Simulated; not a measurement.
**Ti⁵⁺: atomic calculation**

System: the Ti⁵⁺ ion in the configuration [Ne] 3s1 3p5 3d1 (high spin).
Method: non-relativistic Kohn-Sham, BLYP, spin-polarised, spherical densities, point nucleus (the in-house radial solver).

The input:
```
Z 22
configuration [Ne] 3s1 3p5 3d1 4s0 4p0 4d0 4f0
relativity non-relativistic
functional b88,lyp
spin polarised
nucleus point
```

Energies in input and log are in hartree, lengths in bohr.

Launched within a batch (the task file carries these settings):
```bash
python <driver script> task.json out
```

Log:
```
1s      1   1.0000        -180.97351757
2s      1   1.0000         -22.57749850
2p      1   3.0000         -19.38386010
3s      1   1.0000          -5.03200151
3p      1   3.0000          -4.14705710
3d      1   1.0000          -2.76161088
4s      1   0.0000          -1.86325614
4p      1   0.0000          -1.60106327
4d      1   0.0000          -1.20744129
4f      1   0.0000          -0.94100350
1s      2   1.0000        -180.94002486
2s      2   1.0000         -22.52843648
2p      2   3.0000         -19.33318072
3s      2   0.0000          -4.84350532
3p      2   2.0000          -3.96675980
3d      2   0.0000          -2.60202081
4s      2   0.0000          -1.82439171
4p      2   0.0000          -1.56858387
4d      2   0.0000          -1.18311158
4f      2   0.0000          -0.92167371
Etot -840.207056065082
Ekin 839.5903145647402
Encl -1940.5367175466076
Eh 300.3960406245732
Exc -39.656693707787895
err 3.915446738114346e-09
it 14
```

Orbitals:

| orbital | occupation | energy (eV) | ⟨r⟩ (bohr) | outer maximum (bohr) |
| --- | --- | --- | --- | --- |
| 1s up | 1 | −4924.5 | 0.07016 | 0.0461 |
| 1s down | 1 | −4923.6 | 0.07016 | 0.0461 |
| 2s up | 1 | −614.365 | 0.3273 | 0.271 |
| 2s down | 1 | −613.030 | 0.3270 | 0.271 |
| 2p up | 3 | −527.462 | 0.2903 | 0.220 |
| 2p down | 3 | −526.083 | 0.2900 | 0.220 |
| 3s up | 1 | −136.928 | 0.9560 | 0.851 |
| 3s down | 0 | −131.798 | 0.9635 | 0.853 |
| 3p up | 3 | −112.847 | 0.9902 | 0.865 |
| 3p down | 2 | −107.941 | 1.002 | 0.868 |
| 3d up | 1 | −75.147 | 1.047 | 0.831 |
| 3d down | 0 | −70.805 | 1.071 | 0.835 |
| 4s up | 0 | −50.702 | 2.205 | 2.09 |
| 4s down | 0 | −49.644 | 2.244 | 2.13 |
| 4p up | 0 | −43.567 | 2.371 | 2.25 |
| 4p down | 0 | −42.683 | 2.414 | 2.30 |

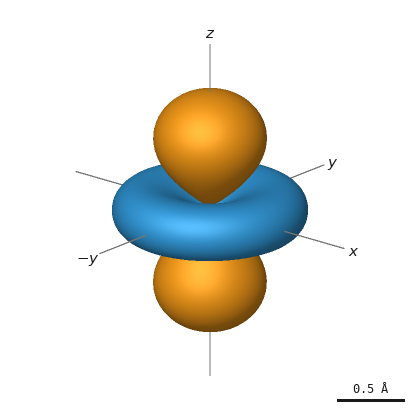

Figure 1. The 3d(z²) orbital of up spin. The radial function comes from the spherical calculation and is multiplied by a real spherical harmonic; the overall sign is chosen so that the largest lobe of P(r) is positive. The surface of constant |ψ| that holds about 80 % of the electron is drawn, orange where ψ is positive and blue where it is negative. It has two nodal cones about z and no radial node. The maximum of P² lies at 0.831 bohr, ⟨r⟩ = 1.05 bohr, 90 % of the charge lies within 1.66 bohr, and the eigenvalue is −75.1 eV, with 1 electron in the shell for this spin.

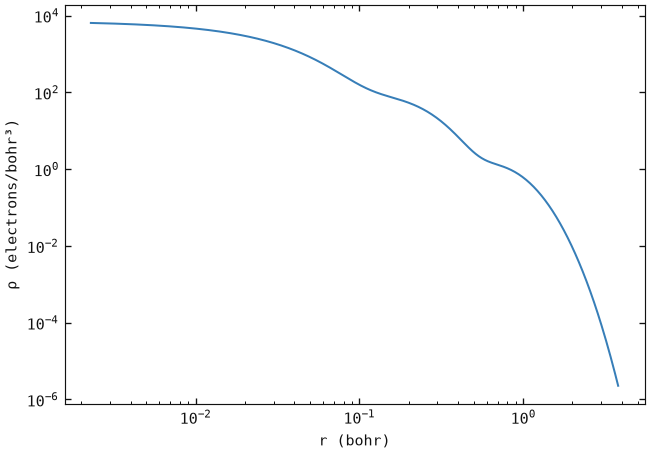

Figure 2. The electron density ρ(r) on a logarithmic scale. The density falls from 6400 electrons/bohr³ at the inner end (r = 0.0023 bohr) to 0.001 at r = 2.48 bohr, a common measure of the size of an atom or ion. At the nucleus d ln ρ/dr is −44 per bohr, near the cusp value −2Z = −44. The steps in the slope mark the shells; the radial density has its minima at 0.11 and 0.60 bohr.

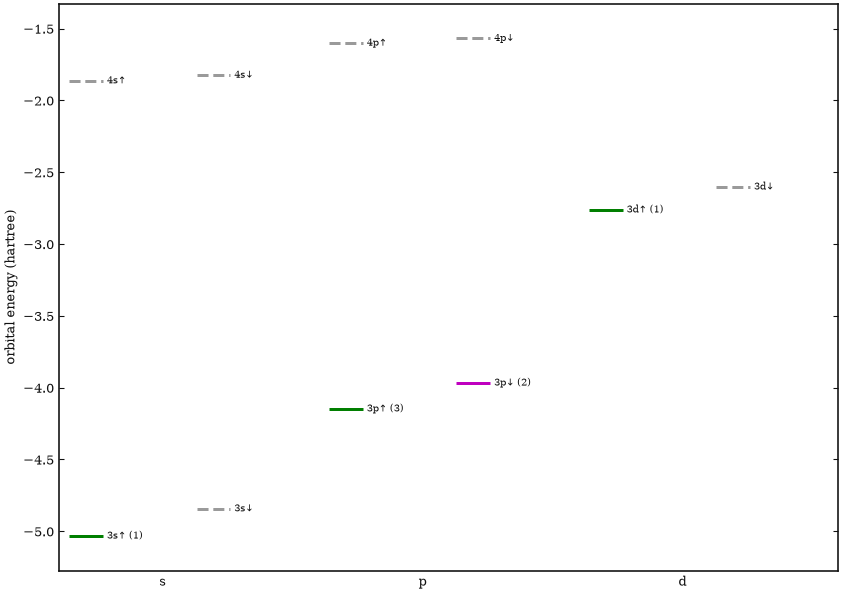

Figure 3. The outer levels are drawn by angular momentum (occupations in brackets, up spins at the left of each column and down spins at the right, empty levels dashed). The highest occupied level is 3d up at −2.76 hartree. From the top down the occupied levels run 3d up (−2.76 hartree), 3p down (−3.97 hartree), 3p up (−4.15 hartree), 3s up (−5.03 hartree). The lowest empty level drawn is 3s down at −4.84 hartree. The largest exchange splitting (down less up) among the shells drawn in both spins is that of 3s, 0.188 hartree. The order isn't aufbau: the empty 3s down level lies under the highest occupied one.

Summary:

- outcome: converged
- total energy: −840.207056 hartree
- kinetic energy: 839.590315 hartree
- electron–nucleus energy: −1940.5367 hartree
- Hartree energy: 300.396041 hartree
- exchange–correlation energy: −39.656694 hartree
- radius at density 0.001 e/bohr³: 2.48 bohr
- SCF iterations: 14
- hardware: 1 CPU thread, shared host

Timing: the run behind this needed 0.17 s of wall time on one thread (processor not recorded).
